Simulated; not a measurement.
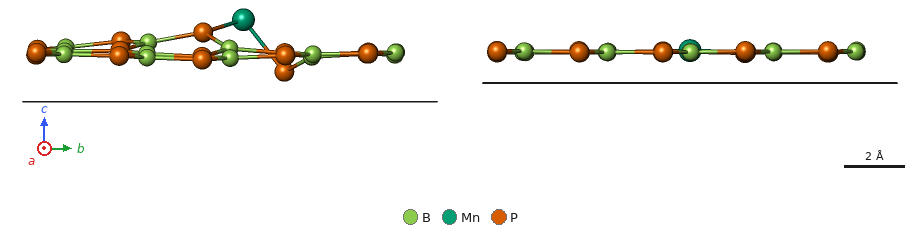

Two geometries of a slab of composition B24MnP25, drawn at one scale. One is the start of a relaxation, the other its converged end. Style: ball-and-stick. Shown: the cell of the calculation, outlined in the plane, without the vacuum (origin shifted), along the a axis.

Theory: DFT, PBEsol, PAW, plane waves. Set-up: plane-wave cutoff 420 eV; k-point mesh 1 × 1 × 1; collinear spin; atoms relaxed in a fixed cell; force threshold 0.03 eV/Å; at most 80 steps.

**Which of the two is the end point?**

The left one is the relaxed one. The largest move relative to the layer's centre is that of the Mn atom, 1.13 Å at 24° to the normal (+c side). Largest moves by element: Mn 1.13 Å, P 0.69 Å, B 0.33 Å. The cell doesn't change. Among the contacts that change: Mn–P 1.824 → 2.241 Å, Mn–P 1.855 → 2.215 Å, B–P 1.833 → 1.893 Å, B–P 1.801 → 1.861 Å. Among the angles between lasting bonds that change: B–P–Mn 122.1° → 95.3°, B–P–Mn 119.1° → 95.1°, P–Mn–P 120.3° → 101.9°. Over 14 accepted moves (15 points after the start) the energy falls by 4.832 eV per cell of the calculation. The largest force component goes from 8 to 0.015 eV/Å. The line search rejected the trial step at point 13 of the run. The run took 2.1 min on 1 × NVIDIA H100 80GB HBM3 with 2 threads of AMD EPYC 7R13 Processor, peak memory 2 GiB.
